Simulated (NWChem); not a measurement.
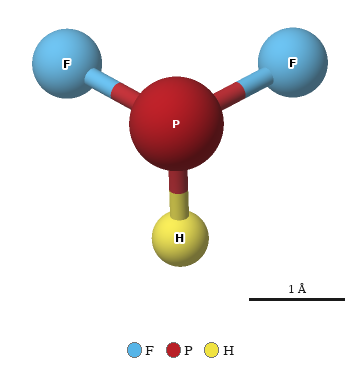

*The structure as given in the input (ball-and-stick view, seen at a tilt).*

Bond lengths as drawn: F–P 1.62 Å and H–P 1.42 Å.

## Run report: PHF₂, GW calculation (part 1 of 3)

- system: PHF₂ (difluorophosphine), SMILES FPF
- method: G0W0 (B86bPBE)/pc-1, RKS (NWChem 7.3.0)

The geometry comes from this level: GFN2-xTB.

**What the program printed**
```
Northwest Computational Chemistry Package (NWChem) 7.3.0
             --------------------------------------------------------

           Job information
           ---------------

    nwchem branch   = 7.3.0
    use scalapack   = T
    input           = sp.nw
    prefix          = sp.
    data base       = ./sp.db
    status          = startup
    nproc           =        1

           Memory information
           ------------------

    heap     =     72089600 doubles =      550.0 Mbytes
    stack    =     72089597 doubles =      550.0 Mbytes
    global   =    144179200 doubles =     1100.0 Mbytes (distinct from heap & stack)
    total    =    288358397 doubles =     2200.0 Mbytes
    verify   = yes
    hardfail = no

           Directory information
           ---------------------

  0 permanent = .
  0 scratch   = .

                                NWChem Input Module
                                -------------------

                                   F2HP B86bPBE
                                   ------------

 Scaling coordinates for geometry "geometry" by  1.889725989
 (inverse scale =  0.529177249)

 CS  symmetry detected

                             Geometry "geometry" -> ""
                             -------------------------

 Output coordinates in angstroms (scale by  1.889725989 to convert to a.u.)

  No.       Tag          Charge          X              Y              Z
 ---- ---------------- ---------- -------------- -------------- --------------
    1 F                    9.0000     0.51946565    -0.01486331    -1.18957516
    2 P                   15.0000    -0.57393849    -0.07130704     0.00000000
    3 F                    9.0000     0.51946565    -0.01486331     1.18957516
    4 H                    1.0000    -0.74130435     1.33714530     0.00000000

      Atomic Mass
      -----------

      F                 18.998400
      P                 30.973760
      H                  1.007825

 Effective nuclear repulsion energy (a.u.)     116.3203030316

            Nuclear Dipole moment (a.u.)
            ----------------------------
        X                 Y               Z
 ---------------- ---------------- ----------------
     0.0000000000     0.0000000000     0.0000000000

      Symmetry information
      --------------------

 Group name             Cs
 Group number              2
 Group order               2
 No. of unique centers     3

      Symmetry unique atoms

     1    2    4

            XYZ format geometry
            -------------------
     4
 geometry
 F                     0.51946565    -0.01486331    -1.18957516
 P                    -0.57393849    -0.07130704     0.00000000
 F                     0.51946565    -0.01486331     1.18957516
 H                    -0.74130435     1.33714530     0.00000000

 ==============================================================================
                                internuclear distances
 ------------------------------------------------------------------------------
       center one      |      center two      | atomic units |  angstroms
 ------------------------------------------------------------------------------
    2 P                |   1 F                |     3.05517  |     1.61673
    3 F                |   2 P                |     3.05517  |     1.61673
    4 H                |   2 P                |     2.68031  |     1.41836
 ------------------------------------------------------------------------------
                         number of included internuclear distances:          3
 ==============================================================================

 ==============================================================================
                                 internuclear angles
 ------------------------------------------------------------------------------
        center 1       |       center 2       |       center 3       |  degrees
 ------------------------------------------------------------------------------
    1 F                |   2 P                |   3 F                |    94.75
    1 F                |   2 P                |   4 H                |    92.59
    3 F                |   2 P                |   4 H                |    92.59
 ------------------------------------------------------------------------------
                            number of included internuclear angles:          3
 ==============================================================================

 Summary of "ao basis" -> "" (spherical)
 ------------------------------------------------------------------------------
       Tag                 Description            Shells   Functions and Types
 ---------------- ------------------------------  ------  ---------------------
 *                            pc-1                    on all atoms

 Summary of "ri basis" -> "" (spherical)
 ------------------------------------------------------------------------------
       Tag                 Description            Shells   Functions and Types
 ---------------- ------------------------------  ------  ---------------------
 *                    def2-universal-JKFIT            on all atoms

  pbe96 is a nonlocal functional; adding pw91lda local functional.

                                 NWChem GW Module
                                 ----------------

                                   F2HP B86bPBE

                                 NWChem DFT Module
                                 -----------------

                                   F2HP B86bPBE

                      Basis "ao basis" -> "ao basis" (spherical)
                      -----
  [basis functions not shown]

 Summary of "ao basis" -> "ao basis" (spherical)
 ------------------------------------------------------------------------------
       Tag                 Description            Shells   Functions and Types
 ---------------- ------------------------------  ------  ---------------------
 F                            pc-1                   6       14   3s2p1d
 P                            pc-1                   8       18   4s3p1d
 H                            pc-1                   3        5   2s1p

 Summary of "ao basis" -> "ao basis" (spherical)
 ------------------------------------------------------------------------------
       Tag                 Description            Shells   Functions and Types
 ---------------- ------------------------------  ------  ---------------------
 F                            pc-1                   6       14   3s2p1d
 P                            pc-1                   8       18   4s3p1d
 H                            pc-1                   3        5   2s1p

      Symmetry analysis of basis
      --------------------------

        a'         31
        a"         20

  Caching 1-el integrals

            General Information
            -------------------
          SCF calculation type: DFT
          Wavefunction type:  closed shell.
          No. of atoms     :     4
          No. of electrons :    34
           Alpha electrons :    17
            Beta electrons :    17
          Charge           :     0
          Spin multiplicity:     1
          Use of symmetry is: on ; symmetry adaption is: on
          Maximum number of iterations:  50
          This is a Direct SCF calculation.
          AO basis - number of functions:    51
                     number of shells:    23
          Convergence on energy requested:  1.00D-06
          Convergence on density requested:  1.00D-05
          Convergence on gradient requested:  5.00D-04

              XC Information
              --------------
                    Becke 1986 Exchange Functional  1.000
            Perdew 1991 LDA Correlation Functional  1.000 local
           PerdewBurkeErnz. Correlation Functional  1.000 non-local

             Grid Information
             ----------------
          Grid used for XC integration:  xfine
          Radial quadrature: Mura-Knowles
          Angular quadrature: Lebedev.
          Tag              B.-S. Rad. Rad. Pts. Rad. Cut. Ang. Pts.
          ---              ---------- --------- --------- ---------
          F                   0.50      100           8.0      1454
          P                   1.00      125           8.0      1454
          H                   0.35      100           8.0      1202
          Grid pruning is: on
          Number of quadrature shells:   325
          Spatial weights used:  Erf1

          Convergence Information
          -----------------------
          Convergence aids based upon iterative change in
          total energy or number of iterations.
          Levelshifting, if invoked, occurs when the
          HOMO/LUMO gap drops below (HL_TOL):  1.00D-02
          DIIS, if invoked, will attempt to extrapolate
          using up to (NFOCK): 10 stored Fock matrices.

                    Damping( 0%)  Levelshifting(0.5)       DIIS
                  --------------- ------------------- ---------------
          dE  on:    start            ASAP                start
          dE off:    2 iters         50 iters            50 iters

      Screening Tolerance Information
      -------------------------------
          Density screening/tol_rho:  1.00D-10
          AO Gaussian exp screening on grid/accAOfunc:  14
          CD Gaussian exp screening on grid/accCDfunc:  20
          XC Gaussian exp screening on grid/accXCfunc:  20
          Schwarz screening/accCoul:  1.00D-08

      Superposition of Atomic Density Guess
      -------------------------------------

 Sum of atomic energies:        -539.83398897

      Non-variational initial energy
      ------------------------------

 Total energy =    -540.266019
 1-e energy   =    -981.774487
 2-e energy   =     325.188165
 HOMO         =      -0.288352
 LUMO         =       0.024369

      Symmetry analysis of molecular orbitals - initial
      -------------------------------------------------

  Numbering of irreducible representations:

     1 a'          2 a"

  Orbital symmetries:

     1 a'          2 a'          3 a"          4 a'          5 a"
     6 a'          7 a'          8 a'          9 a"         10 a'
    11 a"         12 a'         13 a'         14 a"         15 a"
    16 a'         17 a'         18 a"         19 a'         20 a'
    21 a'         22 a'         23 a"         24 a'         25 a'
    26 a"         27 a'

   Time after variat. SCF:      0.3
   Time prior to 1st pass:      0.3

 Grid_pts file          = ./sp.gridpts.0
 Record size in doubles =  12289        No. of grid_pts per rec  =   3070
 Max. records in memory =    171        Max. recs in file   = *********

 Grid integrated density:      33.999998526197
 Requested integration accuracy:   0.10E-07

           Memory utilization after 1st SCF pass:
           Heap Space remaining (MW):       36.43            36430120
          Stack Space remaining (MW):       72.09            72089180

   convergence    iter        energy       DeltaE   RMS-Dens  Diis-err    time
 ---------------- ----- ----------------- --------- --------- ---------  ------
 d= 0,ls=0.0,diis     1   -541.4859924579 -6.58D+02  2.82D-02  8.20D-01     0.8
 Grid integrated density:      33.999998437292
 Requested integration accuracy:   0.10E-07
 d= 0,ls=0.0,diis     2   -541.2595588858  2.26D-01  1.80D-02  3.41D+00     1.3
 Grid integrated density:      33.999998512815
 Requested integration accuracy:   0.10E-07
 d= 0,ls=0.0,diis     3   -541.5712492666 -3.12D-01  3.02D-03  3.90D-02     1.8
 Grid integrated density:      33.999998484991
 Requested integration accuracy:   0.10E-07
 d= 0,ls=0.0,diis     4   -541.5741656698 -2.92D-03  1.28D-03  4.02D-03     2.3
 d= 0,ls=0.0,diis     5   -541.5746068899 -4.41D-04  3.47D-04  1.01D-04     2.9
  Resetting Diis
 d= 0,ls=0.0,diis     6   -541.5746270996 -2.02D-05  6.15D-05  5.10D-06     3.4
 d= 0,ls=0.0,diis     7   -541.5746281379 -1.04D-06  9.33D-06  8.60D-08     3.9
 d= 0,ls=0.0,diis     8   -541.5746281442 -6.33D-09  3.83D-06  4.99D-08     4.4

         Total DFT energy =     -541.574628144207
      One electron energy =     -982.520370671732
           Coulomb energy =      369.144517862021
    Exchange-Corr. energy =      -44.519078366069
 Nuclear repulsion energy =      116.320303031573

 Numeric. integr. density =       34.000000006817

     Total iterative time =      4.2s

                  Occupations of the irreducible representations
                  ----------------------------------------------

                     irrep           alpha         beta
                     --------     --------     --------
                     a'               11.0         11.0
                     a"                6.0          6.0

                       DFT Final Molecular Orbital Analysis
                       ------------------------------------

 Vector    1  Occ=2.000000D+00  E=-7.643172D+01  Symmetry=a'
              MO Center= -5.7D-01, -7.1D-02,  5.7D-20, r^2= 4.1D-03
   Bfn.  Coefficient  Atom+Function         Bfn.  Coefficient  Atom+Function
  ----- ------------  ---------------      ----- ------------  ---------------
    15      1.002802  2 P  s

 Vector    2  Occ=2.000000D+00  E=-2.427703D+01  Symmetry=a'
              MO Center=  5.2D-01, -1.5D-02,  7.7D-11, r^2= 1.4D+00
   Bfn.  Coefficient  Atom+Function         Bfn.  Coefficient  Atom+Function
  ----- ------------  ---------------      ----- ------------  ---------------
     1      0.703205  1 F  s                 33      0.703205  3 F  s
     2      0.025872  1 F  s                 34      0.025872  3 F  s

 Vector    3  Occ=2.000000D+00  E=-2.427695D+01  Symmetry=a"
              MO Center=  5.2D-01, -1.5D-02, -7.7D-11, r^2= 1.4D+00
   Bfn.  Coefficient  Atom+Function         Bfn.  Coefficient  Atom+Function
  ----- ------------  ---------------      ----- ------------  ---------------
     1      0.703145  1 F  s                 33     -0.703145  3 F  s
     2      0.025114  1 F  s                 34     -0.025114  3 F  s
```

The NWChem run behind this (4 atoms in its input) took 6.3 s of wall time on one thread of AMD EPYC 7B13 (Zen 3). Command: `nwchem sp.nw > sp.out`. The host was shared with other jobs, which can slow a run.
